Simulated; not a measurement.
# Ca2C: one candidate of a structure search, part 2 of 3

Where does this trial cell of Ca2C go when cell and atoms are let free?

DFT PBE, scalar-relativistic, plane waves, PAW. The steps go on from the part before.

## (4) Coarse relaxation

Contents of input.yaml:

```yaml
crystal:
  lattice:
    - [3.24610169, 0.0, 0.0]
    - [-1.62305085, 2.81120653, 0.0]
    - [0.0, 0.0, 17.0]
  atoms:
    - { symbol: Ca, position: [0.33333333, 0.66666667, 0.4277667] }
    - { symbol: Ca, position: [0.66666667, 0.33333333, 0.5722333] }
    - { symbol: C, position: [0.0, 0.0, 0.5], spin: 1.0 }
  periodic: [true, true, false]
basis:
  ecutwfc: 420
kpoints:
  mp_grid: { grid: [6, 6, 1] }
hamiltonian:
  xc: pbe
scf:
  occupations: { method: gaussian, width: 0.1 }
  lower_state_search: "off"
output:
  forces: true
  stress: true
  eigenvalues: true
  populations: true
magnetization:
  spin_polarized: true
relax:
  adjacent_minimum: "off"
  f_tol: 0.04
  max_steps: 70
  cell: { stress_2d_tol: 0.16 }
```

The run is started by

```
$ dft run input.yaml --threads 1 --pin off --max-ram 2048MiB --backend cpu --events-out ev --progress --plain --runs-dir out
```

Output:

```text
Warning: crystal.periodic: the lattice vector that does not repeat stood 0.000° off the slab's normal, 17.000 Å along it as the deck builds it. The run solves the slab on a vector along the normal, 28.712 Å long, with every atom where it was (on the deck's vector they left 14.54 Å outside them, and the widest stretch free of ions among them is 1.23 Å). A fractional position that the run reports is one of the run's cell, which starts as this one, and not of the deck's: it goes into a deck with that cell's vectors. The slab on that cell runs as it stands in a deck that lists each atom with its symbol and moment, types crystal.periodic and leaves out crystal.checkpoint, crystal.saddle_side, crystal.structure_sha256, crystal.space_group, crystal.setting, crystal.reduce_to_primitive, crystal.supercell, crystal.defects and each atom's wyckoff. Where those keys changed the vectors of the plane, lay the indices of each lattice_plane and lattice_line anew on these rows. Along the normal they count this vector already. An outside_sphere can name other atoms there (type this run's as sites). In the order of the run's atom list the slab is: crystal.lattice: [[3.24610169, 0.0, 0.0], [-1.62305085, 2.81120653, 0.0], [0.0, -0.0, 28.7118644]]; position: [0.33333333, 0.66666667, 0.25327626930419744]; position: [0.66666667, 0.33333333000000004, 0.338813459288976]; position: [0.0, 0.0, 0.2960448642965867];
Warning: RAYON_NUM_THREADS=1 ignored (pool sized by the plan → 1); use --threads N
crystal.periodic: the lattice vector that does not repeat stood 0.000° off the slab's normal, 17.000 Å along it as the deck builds it. The run solves the slab on a vector along the normal, 28.712 Å long, with every atom where it was (on the deck's vector they left 14.54 Å outside them, and the widest stretch free of ions among them is 1.23 Å). A fractional position that the run reports is one of the run's cell, which starts as this one, and not of the deck's: it goes into a deck with that cell's vectors. The slab on that cell runs as it stands in a deck that lists each atom with its symbol and moment, types crystal.periodic and leaves out crystal.checkpoint, crystal.saddle_side, crystal.structure_sha256, crystal.space_group, crystal.setting, crystal.reduce_to_primitive, crystal.supercell, crystal.defects and each atom's wyckoff. Where those keys changed the vectors of the plane, lay the indices of each lattice_plane and lattice_line anew on these rows. Along the normal they count this vector already. An outside_sphere can name other atoms there (type this run's as sites). In the order of the run's atom list the slab is: crystal.lattice: [[3.24610169, 0.0, 0.0], [-1.62305085, 2.81120653, 0.0], [0.0, -0.0, 28.7118644]]; position: [0.33333333, 0.66666667, 0.25327626930419744]; position: [0.66666667, 0.33333333000000004, 0.338813459288976]; position: [0.0, 0.0, 0.2960448642965867];
Engine: dft, aarch64-unknown-linux-gnu
Pseudopotentials: kind: paw
Pseudopotential: Ca, paw, valence charge 10, recommended cutoff 420 eV (normal), Ca.paw
Pseudopotential: C, paw, valence charge 4, recommended cutoff 420 eV (normal), C.paw
Functional definition: PBE
  parameter kappa = 0.804
  parameter beta = 0.06672455060314922
  exchange = pbe_x(kappa = kappa, mu = beta*pi^2/3)
  correlation = pbe_c(beta = beta)
Crystal: 3 atoms, lattice volume = 262.009 Å³
Basis set: ecut = 420 eV, 5195 PW (Γ), exchange–correlation on 48×48×384 points (8 copies of the dense FFT grid, shifted against one another)
Bands: 17, of which v1, the nominal top of the filled ones, is band 12 counted from 1 (11 counted from 0)
Symmetry: 12 space group operations
Space group: P-3m1 (ITA 164), of the structure as read, at distance tolerance 6.4e-5 Å
Magnetic group: BNS 164.85 (UNI 1315), of the structure as read, at distance tolerance 6.4e-5 Å
k-points: 7 of 36
Non-local potential: Ca, projectors of the file, l = 0: 3, l = 1: 2, l = 2: 2
Non-local potential: C, projectors of the file, l = 0: 2, l = 1: 2, l = 2: 1
PAW form: soft (Blöchl's): semilocal exchange-correlation on the pseudo side does not see the compensation charge
PAW one-centre angular grid: Ca, 110 points (default); XC on 64 Gauss nodes
PAW one-centre angular grid: C, 110 points (default); XC on 64 Gauss nodes
Initial density: superposition of atomic densities (neutral atoms: chi_scale 0, normalization atom)
Starting moments: Σ|m| = 1 μB on 1 of 3 sites
Initial wavefunctions: pseudopotential atomic-orbital guess
Functional: x = pbe(κ = 0.804, μ = 0.2195149727645171), c = pbe(β = 0.06672455060314922)
SCF iter   1: F=—  HF=-3891.183310 eV  |F-HF|=—  |Δ(HF+E_count)|=         —  Δρ=4.35e-2 (↑2.57e-2 ↓4.35e-2)  dr2=3.68e1  dr2_m=2.35e-1  M=0.000 μB ∫|m|=0.247 μB  β_m=0.30  ethr=3.10e-3  ⟨swp⟩=23.1  Hψ=3288  notcnv=0
preconditioner: auto → none  [insulator: Δε(μ)=3.831 eV  Ē_g=18.561 eV  σ=0.100 eV  W_gap=1.00  n_scr=16 (ndim 8)  ℏωp=10.3 eV  f_vac=0.710  D(μ)=0.00/eV (n_scr^D=0)  ε∞_Penn≈1.3]
SCF iter   2: F=—  HF=-3882.184738 eV  |F-HF|=—  |Δ(HF+E_count)|=    9.00e0  Δρ=1.96e-2 (↑1.96e-2 ↓1.44e-2)  dr2=6.04e0  dr2_m=3.08e-2  M=0.559 μB ∫|m|=0.636 μB  β_m=0.30  ethr=3.10e-3  ⟨swp⟩=6.4  Hψ=809  notcnv=0  defer=15
SCF iter   3: F=—  HF=-3881.902187 eV  |F-HF|=—  |Δ(HF+E_count)|=   2.83e-1  Δρ=1.33e-2 (↑6.28e-3 ↓1.33e-2)  dr2=3.99e0  dr2_m=9.43e-2  M=0.001 μB ∫|m|=0.250 μB  β_m=0.30  ethr=3.10e-3  ⟨swp⟩=5.0  Hψ=682  notcnv=0  defer=7
SCF iter   4: F=—  HF=-3881.712075 eV  |F-HF|=—  |Δ(HF+E_count)|=   1.90e-1  Δρ=1.07e-2 (↑1.07e-2 ↓8.84e-3)  dr2=4.89e0  dr2_m=8.47e-3  M=0.422 μB ∫|m|=0.503 μB  β_m=0.30  ethr=3.10e-3  ⟨swp⟩=7.1  Hψ=688  notcnv=0  defer=16
SCF iter   5: F=—  HF=-3881.371510 eV  |F-HF|=—  |Δ(HF+E_count)|=   3.41e-1  Δρ=4.80e-3 (↑3.29e-3 ↓4.80e-3)  dr2=9.14e-1  dr2_m=6.77e-3  M=0.565 μB ∫|m|=0.616 μB  β_m=1.00  ethr=3.10e-3  ⟨swp⟩=4.7  Hψ=496  notcnv=0  defer=11
SCF iter   6: F=—  HF=-3881.300993 eV  |F-HF|=—  |Δ(HF+E_count)|=   7.05e-2  Δρ=3.21e-3 (↑1.08e-3 ↓3.21e-3)  dr2=1.21e-1  dr2_m=9.51e-3  M=0.369 μB ∫|m|=0.411 μB  β_m=0.30  ethr=3.10e-3  ⟨swp⟩=4.2  Hψ=418  notcnv=0  defer=10
SCF iter   7: F=—  HF=-3881.295926 eV  |F-HF|=—  |Δ(HF+E_count)|=   5.07e-3  Δρ=1.09e-3 (↑7.92e-4 ↓1.09e-3)  dr2=5.31e-3  dr2_m=1.86e-3  M=0.434 μB ∫|m|=0.465 μB  β_m=1.00  ethr=5.05e-4  ⟨swp⟩=2.6  Hψ=376  notcnv=0  defer=9
SCF iter   8: F=—  HF=-3881.298948 eV  |F-HF|=—  |Δ(HF+E_count)|=   3.02e-3  Δρ=1.05e-3 (↑1.60e-4 ↓1.05e-3)  dr2=2.15e-2  dr2_m=5.42e-4  M=0.421 μB ∫|m|=0.441 μB  β_m=0.30  ethr=2.21e-5  ⟨swp⟩=2.6  Hψ=361  notcnv=0  defer=9
SCF iter   9: F=—  HF=-3881.298875 eV  |F-HF|=—  |Δ(HF+E_count)|=   7.25e-5  Δρ=7.46e-4 (↑2.84e-4 ↓7.46e-4)  dr2=1.58e-2  dr2_m=3.30e-4  M=0.494 μB ∫|m|=0.511 μB  β_m=1.00  ethr=2.21e-5  ⟨swp⟩=2.8  Hψ=342  notcnv=0  defer=9
SCF iter  10: F=—  HF=-3881.298008 eV  |F-HF|=—  |Δ(HF+E_count)|=   8.67e-4  Δρ=2.43e-4 (↑2.43e-4 ↓2.19e-4)  dr2=3.83e-5  dr2_m=1.25e-4  M=0.492 μB ∫|m|=0.507 μB  β_m=0.30  ethr=2.21e-5  ⟨swp⟩=1.6  Hψ=247  notcnv=0  defer=9
SCF iter  11: F=—  HF=-3881.298332 eV  |F-HF|=—  |Δ(HF+E_count)|=   3.24e-4  Δρ=3.61e-4 (↑1.58e-4 ↓3.61e-4)  dr2=8.03e-4  dr2_m=1.60e-4  M=0.490 μB ∫|m|=0.505 μB  β_m=0.30  ethr=1.60e-7  ⟨swp⟩=3.7  Hψ=495  notcnv=0  defer=10
SCF iter  12: F=—  HF=-3881.298534 eV  |F-HF|=—  |Δ(HF+E_count)|=   2.02e-4  Δρ=1.65e-4 (↑1.65e-4 ↓1.19e-4)  dr2=5.83e-5  dr2_m=4.75e-5  M=0.507 μB ∫|m|=0.521 μB  β_m=0.30  ethr=1.60e-7  ⟨swp⟩=2.8  Hψ=403  notcnv=0  defer=10
SCF iter  13: F=—  HF=-3881.298753 eV  |F-HF|=—  |Δ(HF+E_count)|=   2.19e-4  Δρ=1.57e-4 (↑1.36e-4 ↓1.57e-4)  dr2=8.02e-6  dr2_m=5.14e-5  M=0.513 μB ∫|m|=0.526 μB  β_m=0.30  ethr=1.60e-7  ⟨swp⟩=2.4  Hψ=286  notcnv=0  defer=10
Mixer restart at iter 13: flushing history
spin-set hold released at iteration 13 (site moments contracting): the magnetisation degrees of freedom join the quasi-Newton model from the next iteration; the mixer history was flushed
SCF iter  14: F=—  HF=-3881.298985 eV  |F-HF|=—  |Δ(HF+E_count)|=   2.32e-4  Δρ=1.40e-4 (↑1.40e-4 ↓1.12e-4)  dr2=3.99e-5  dr2_m=3.71e-5  M=0.524 μB ∫|m|=0.537 μB  β_m=0.43  ethr=3.34e-8  ⟨swp⟩=4.1  Hψ=475  notcnv=0  defer=10
SCF iter  15: F=—  HF=-3881.299330 eV  |F-HF|=—  |Δ(HF+E_count)|=   3.45e-4  Δρ=2.50e-4 (↑8.16e-5 ↓2.50e-4)  dr2=6.66e-4  dr2_m=5.81e-5  M=0.526 μB ∫|m|=0.539 μB  β_m=0.05  ethr=3.34e-8  ⟨swp⟩=3.4  Hψ=447  notcnv=0  defer=10  recentre
SCF iter  16: F=—  HF=-3881.299289 eV  |F-HF|=—  |Δ(HF+E_count)|=   4.10e-5  Δρ=1.24e-4 (↑1.24e-4 ↓1.21e-4)  dr2=2.81e-6  dr2_m=3.59e-5  M=0.534 μB ∫|m|=0.547 μB  β_m=0.59  ethr=3.34e-8  ⟨swp⟩=3.1  Hψ=448  notcnv=0  defer=10
SCF iter  17: F=—  HF=-3881.300442 eV  |F-HF|=—  |Δ(HF+E_count)|=   1.15e-3  Δρ=1.38e-4 (↑1.22e-4 ↓1.38e-4)  dr2=1.53e-4  dr2_m=3.54e-5  M=0.581 μB ∫|m|=0.592 μB  β_m=0.26  ethr=1.17e-8  ⟨swp⟩=4.9  Hψ=592  notcnv=0  defer=10  recentre
SCF iter  18: F=—  HF=-3881.300165 eV  |F-HF|=—  |Δ(HF+E_count)|=   2.78e-4  Δρ=2.07e-4 (↑7.84e-5 ↓2.07e-4)  dr2=4.66e-4  dr2_m=4.50e-5  M=0.559 μB ∫|m|=0.571 μB  β_m=0.12  ethr=1.17e-8  ⟨swp⟩=3.8  Hψ=507  notcnv=0  defer=10
SCF iter  19: F=—  HF=-3881.300846 eV  |F-HF|=—  |Δ(HF+E_count)|=   6.82e-4  Δρ=1.65e-4 (↑5.85e-5 ↓1.65e-4)  dr2=3.74e-4  dr2_m=2.62e-5  M=0.587 μB ∫|m|=0.598 μB  β_m=0.46  ethr=1.17e-8  ⟨swp⟩=4.4  Hψ=549  notcnv=0  defer=10
SCF iter  20: F=—  HF=-3881.301495 eV  |F-HF|=—  |Δ(HF+E_count)|=   6.49e-4  Δρ=6.47e-5 (↑1.00e-5 ↓6.47e-5)  dr2=7.54e-5  dr2_m=2.85e-6  M=0.639 μB ∫|m|=0.650 μB  β_m=0.51  ethr=1.17e-8  ⟨swp⟩=5.1  Hψ=650  notcnv=0  defer=10
SCF iter  21: F=—  HF=-3881.301501 eV  |F-HF|=—  |Δ(HF+E_count)|=   6.24e-6  Δρ=8.18e-6 (↑5.22e-6 ↓8.18e-6)  dr2=8.96e-7  dr2_m=9.09e-8  M=0.646 μB ∫|m|=0.657 μB  β_m=0.74  ethr=1.17e-8  ⟨swp⟩=3.1  Hψ=383  notcnv=0  defer=10
SCF iter  22: F=—  HF=-3881.301502 eV  |F-HF|=—  |Δ(HF+E_count)|=   1.00e-6  Δρ=3.94e-6 (↑2.91e-6 ↓3.94e-6)  dr2=3.61e-7  dr2_m=1.86e-8  M=0.648 μB ∫|m|=0.659 μB  β_m=0.69  ethr=3.73e-9  ⟨swp⟩=2.9  Hψ=380  notcnv=0  defer=10
iter 23 did not close the SCF: its close was put off for a magnetic moment that had not settled (scf_convergence_deferred on its scf_iter line)
SCF iter  23: F=-3881.301502 eV  HF=-3881.301503 eV  |F-HF|=4.38e-8  |Δ(HF+E_count)|=   7.15e-8  Δρ=1.84e-6 (↑6.41e-7 ↓1.84e-6)  dr2=5.95e-8  dr2_m=2.56e-9  M=0.648 μB ∫|m|=0.659 μB  β_m=0.75  ethr=4.17e-10  ⟨swp⟩=17.6  Hψ=2354  notcnv=0
iter 24 did not close the SCF: its close was put off for a magnetic moment that had not settled (scf_convergence_deferred on its scf_iter line)
SCF iter  24: F=-3881.301503 eV  HF=-3881.301503 eV  |F-HF|=6.56e-9  |Δ(HF+E_count)|=   7.71e-9  Δρ=6.57e-7 (↑1.84e-7 ↓6.57e-7)  dr2=7.84e-9  dr2_m=2.71e-10  M=0.648 μB ∫|m|=0.659 μB  β_m=0.61  ethr=2.48e-10  ⟨swp⟩=2.6  Hψ=756  notcnv=0
SCF iter  25: F=-3881.301503 eV  HF=-3881.301503 eV  |F-HF|=5.00e-12  |Δ(HF+E_count)|=  4.38e-10  Δρ=7.64e-8 (↑7.64e-8 ↓6.18e-8)  dr2=2.09e-11  dr2_m=7.81e-12  M=0.648 μB ∫|m|=0.659 μB  ethr=3.27e-11  ⟨swp⟩=2.3  Hψ=624  notcnv=0
SCF 1 converged in 25 iterations: F = -3881.301503 eV  dr2 = 2.09e-11
relax step   1: F+E_penalty+E_count = -3881.30150251 eV  Δ(F+E_penalty+E_count) = +0.000e0 eV  max|allowed force component| = 2.893e0 eV/Å  Δτ_max = 0.0000 Å  P = +20.911 N/m  Ω = 262.009 Å³  fix = [c, alpha, beta]  reactions: c +0.000 N/m  (25 SCF iters, dr2 threshold 1.00e-7 eV, accepted)
[... from here on, the SCF cycles and remarks between the steps are left out ...]
relax step   2: F+E_penalty+E_count = -3882.53019704 eV  Δ(F+E_penalty+E_count) = -1.229e0 eV  max|allowed force component| = 2.470e-1 eV/Å  Δτ_max = 0.1848 Å  P = +8.406 N/m  Ω = 288.171 Å³  energy of the carried Pulay correction = -3.078e-3 eV  fix = [c, alpha, beta]  reactions: c +0.000 N/m  (18 SCF iters, dr2 threshold 3.00e-7 eV, accepted)
relax step   3: F+E_penalty+E_count = -3882.94690714 eV  Δ(F+E_penalty+E_count) = -4.167e-1 eV  max|allowed force component| = 4.528e-2 eV/Å  Δτ_max = 0.0849 Å  P = +5.297 N/m  Ω = 315.187 Å³  energy of the carried Pulay correction = -5.965e-3 eV  fix = [c, alpha, beta]  reactions: c +0.000 N/m  (10 SCF iters, dr2 threshold 3.00e-7 eV, accepted)
relax step   4: F+E_penalty+E_count = -3883.19137361 eV  Δ(F+E_penalty+E_count) = -2.445e-1 eV  max|allowed force component| = 1.122e-1 eV/Å  Δτ_max = 0.0697 Å  P = +2.296 N/m  Ω = 343.828 Å³  energy of the carried Pulay correction = -8.748e-3 eV  fix = [c, alpha, beta]  reactions: c +0.000 N/m  (10 SCF iters, dr2 threshold 3.00e-7 eV, accepted)
relax step   5: F+E_penalty+E_count = -3883.26878329 eV  Δ(F+E_penalty+E_count) = -7.741e-2 eV  max|allowed force component| = 1.896e-2 eV/Å  Δτ_max = 0.0823 Å  P = -0.217 N/m  Ω = 373.050 Å³  energy of the carried Pulay correction = -1.133e-2 eV  fix = [c, alpha, beta]  reactions: c -0.000 N/m  (14 SCF iters, dr2 threshold 3.00e-7 eV, accepted)
relax step   6: F+E_penalty+E_count = -3883.26932639 eV  Δ(F+E_penalty+E_count) = -5.431e-4 eV  max|allowed force component| = 1.867e-2 eV/Å  Δτ_max = 0.0034 Å  P = -0.020 N/m  Ω = 371.093 Å³  energy of the carried Pulay correction = -1.117e-2 eV  fix = [c, alpha, beta]  reactions: c -0.000 N/m  (14 SCF iters, dr2 threshold 7.59e-8 eV, accepted)
relax step   7: F+E_penalty+E_count = -3883.35188358 eV  Δ(F+E_penalty+E_count) = -8.256e-2 eV  max|allowed force component| = 1.517e-2 eV/Å  Δτ_max = 0.0000 Å  P = +0.849 N/m  Ω = 371.093 Å³  fix = [c, alpha, beta]  reactions: c +0.000 N/m  stress off target by 8.49e-1 N/m on what of the cell is left free  SCF on the basis re-selected at this cell (its energy is not comparable with the rows above)  (9 SCF iters)
relax step   8: F+E_penalty+E_count = -3883.36049605 eV  Δ(F+E_penalty+E_count) = -8.612e-3 eV  max|allowed force component| = 2.897e-3 eV/Å  Δτ_max = 0.0155 Å  P = +0.230 N/m  Ω = 378.957 Å³  energy of the carried Pulay correction = -7.634e-4 eV  fix = [c, alpha, beta]  reactions: c +0.000 N/m  (13 SCF iters, dr2 threshold 3.00e-7 eV, accepted)
relax step   9: F+E_penalty+E_count = -3883.36089702 eV  Δ(F+E_penalty+E_count) = -4.010e-4 eV  max|allowed force component| = 6.277e-3 eV/Å  Δτ_max = 0.0032 Å  P = +0.003 N/m  Ω = 381.640 Å³  energy of the carried Pulay correction = -1.051e-3 eV  fix = [c, alpha, beta]  reactions: c +0.000 N/m  (13 SCF iters, dr2 threshold 8.53e-8 eV, accepted)
relax step  10: F+E_penalty+E_count = -3883.36194657 eV  Δ(F+E_penalty+E_count) = -1.050e-3 eV  max|allowed force component| = 6.208e-3 eV/Å  Δτ_max = 0.0000 Å  P = +0.007 N/m  Ω = 381.640 Å³  fix = [c, alpha, beta]  reactions: c +0.000 N/m  stress off target by 6.63e-3 N/m on what of the cell is left free  SCF on the basis re-selected at this cell (its energy is not comparable with the rows above)  (8 SCF iters)
basis re-selected at this cell: Δ(F+E_penalty+E_count) = -1.050e-3 eV, ΔP = +0.004 N/m vs the last step (what re-selecting the basis moved, of the pressure what is left beyond the Pulay correction that the steps carried, after the strain that the cell walked since its last selection, with what the two solves' SCF thresholds leave and, on support functions, any second-order correction that the steps lacked; it is no measure of the basis error at this ecutwfc). This SCF's stress stands 6.63e-3 N/m from its target on what of the cell is left free (relax.cell.stress_2d_tol is 1.60e-1 N/m) and its largest allowed force component is 6.21e-3 eV/Å (relax.f_tol is 4.00e-2 eV/Å): within both
SCF converged after 8 iterations
an eigenvalue changed by more than its tolerance at an iteration that met the thresholds in force, so the SCF went on 2 times, its first undamped step at iteration 7: the last check found none over its tolerance
Magnetization: -0.0000 μB (12.0000 up, 12.0000 down)
Absolute magnetization: 0.0000 μB (∫|ρ↑−ρ↓|, with the PAW one-centre terms)
Spin contamination: 0.0000 ħ² per cell (⟨S²⟩ above its minimum at these occupations)
Per-site moments (μB) at R_I (Å): [(-1.2876497410524923e-7, 1.0487033459685466), (-1.2876497405204894e-7, 1.0487033459685473), (-2.804296780815596e-6, 1.0487033459685466)]
Free energy (F): -3883.361947 eV
Harris-Foulkes:  -3883.361947 eV  (|F-HF|=5.96e-11)
Internal energy: -3883.354619 eV  (E = F + TS)
E sigma→0 (E₀):  -3883.358283 eV
Entropy (-TS):   -0.007327 eV (-2.442 meV/atom)
Fermi energy:    -2.185463 eV
--- Per-component energies (eV) ---
  E_band       = -488.578920
  E_kinetic    = 641.138051
  E_local      = -24509.523828  (includes V_loc(G=0)·N_el)
  E_nonlocal   = 154.676516
  E_hartree    = 11880.116073
  E_xc         = -321.414327
  E_vxc        = -400.429604  (∫ρ·V_xc dr)
  E_paw        = -1815.073064  (= ΣΔE_a)
  E_vpaw       = -134.671620  (= ΣTr[D̂ρ^β])
  E_aug_tail   = -0.000007  (compensation charges beyond the density's cutoff)
  E_ewald      = 10086.725966
  E_smearing   = -0.007327  (= −TS)
  E_closure    = -0.000000  (closes the sum)
  Σ components = -3883.361947   (vs F -3883.361947, Δ=0.00e0)
--- Forces (eV/Å), atoms counted from 1 ---
  atom   1  Ca     0.00000000     0.00000000     0.00620772
  atom   2  Ca    -0.00000000    -0.00000000    -0.00620772
  atom   3  C      0.00000000     0.00000000     0.00000000
  max |Σ_I F_I| component: 9.25e-18 eV/Å
--- 2D stress c σ (N/m, compression-positive) ---
        0.006631       0.000000       0.000000
        0.000000       0.006631      -0.000000
        0.000000      -0.000000       0.000000
  P = ½ c Tr σ = 0.0066 N/m
--- Band table (eV; the first three rows and the last of 14) ---
  k-point 0 ↑: bands = ["-42.3950", "-42.3239", "-23.7216", "-23.4015", "-23.3477", "-23.3477", "-23.2563", "-23.2563", "-10.3724", "-4.3752", "-2.7385", "-2.4642", "-2.4642", "-1.8691 (-1.8692°)", "-0.1738 (-0.2215°)", "0.0441", "0.9377"]
  k-point 1 ↑: bands = ["-42.3881", "-42.3255", "-23.7095", "-23.4613", "-23.3664", "-23.3369", "-23.2789", "-23.2532", "-10.2315", "-4.0347", "-3.2218", "-2.3966", "-2.0105", "-1.5999 (-1.5999°)", "0.2282 (0.1722°)", "0.3647", "0.5833"]
  k-point 2 ↑: bands = ["-42.3720", "-42.3311", "-23.6813", "-23.5596", "-23.3992", "-23.3530", "-23.3097", "-23.2518", "-9.9573", "-3.7497", "-3.0664", "-2.2879", "-1.2505", "-0.9457", "-0.2348 (-0.2348°)", "0.8624", "1.1315"]
  k-point 6 ↓: bands = ["-42.3476", "-42.3476", "-23.6156", "-23.6156", "-23.5159", "-23.3096", "-23.3096", "-23.2995", "-9.7675", "-3.0676", "-3.0676", "-2.4885", "-0.3496", "-0.3496", "-0.0407", "1.2387", "1.2560"]
  ° read free of the cell's end (the report's vacuum.weakly_bound_levels)
--- Relaxed structure (8 steps of the walk, 8 accepted, 2 SCFs on fresh bases) ---
  F+E_penalty+E_count = -3883.36194657 eV   max|allowed force component| = 6.208e-3 eV/Å   (the final SCF, on the basis selected at the relaxed cell)
  cell:  # Å, volume = 381.6405 Å³
    - [3.9177001552671475, 3.4840024672715216e-9, -5.181265521467864e-81]
    - [-1.9588500806508085, 3.3928278571295887, 1.9039880263516546e-80]
    - [-4.582844521832984e-80, 1.6800208696709558e-79, 28.7118644]
  atoms:
    - { symbol: Ca, position: [0.33333333333333337, 0.6666666666666667, 0.2556191181296361] }
    - { symbol: Ca, position: [0.6666666666666667, 0.3333333333333334, 0.33647061046353754] }
    - { symbol: C, position: [-3.7015263267313854e-34, -1.3463924739347062e-34, 0.2960448642965868] }
--- Löwdin populations: 3 sites ---
  site symbol       q [e]    m [muB]
     0     Ca      8.6626     0.0000
     1     Ca      8.6626     0.0000
     2      C      5.9194    -0.0000
  spilling = 0.031476 (of n_electrons = 24.000000)
```

It took 70 s on 1 thread of Arm Neoverse V2, shared host; peak memory 0.55 GiB.

The steps of the relaxation:

```tsv
step	energy from step 1 (eV/cell)	largest force component (eV/Å)	area (Å²)
1	0.0000	2.8926	9.125
2	-1.2287	0.2470	10.037
3	-1.6454	0.0453	10.978
4	-1.8899	0.1122	11.975
5	-1.9673	0.0190	12.993
6	-1.9678	0.0187	12.925
7	-2.0504	0.0152	12.925
8	-2.0590	0.0029	13.199
9	-2.0594	0.0063	13.292
10	-2.0604	0.0062	13.292
```

Step 1 is the start. The plane-wave basis is chosen anew at steps 7, 10, where the geometry repeats and the energy can jump. The program itself set the box along c to 28.7 Å, to cut off the images.

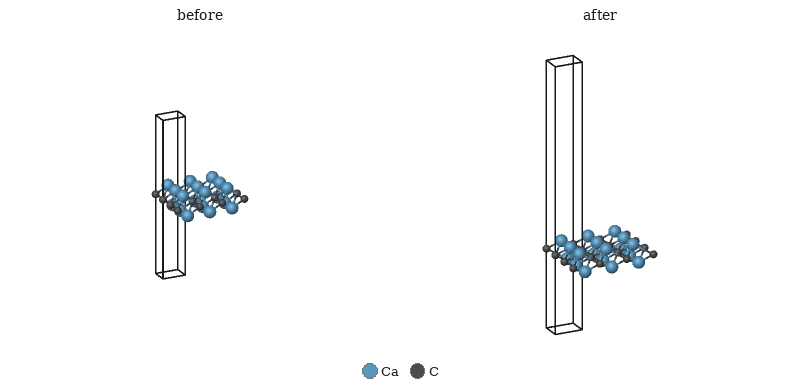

The sheet before (left) and after (right) the relaxation, at one scale.

```tsv
	before	after
a (Å)	3.246	3.918
b (Å)	3.246	3.918
γ (°)	120.0	120.0
area (Å²/atom)	3.04	4.43
thickness between outermost nuclei (Å)	2.46	2.32
shortest distance (Å)	2.241	2.542
layer group	p-3m1 (No. 72)	p-3m1 (No. 72)
```

Site by site:

```tsv
atom	Löwdin electrons
Ca1	8.66
Ca2	8.66
C3	5.92
```

The Löwdin counts miss 0.76 of the 24 electrons, which the atomic orbitals do not span, so they are no charges.

[end of part 2 of 3]
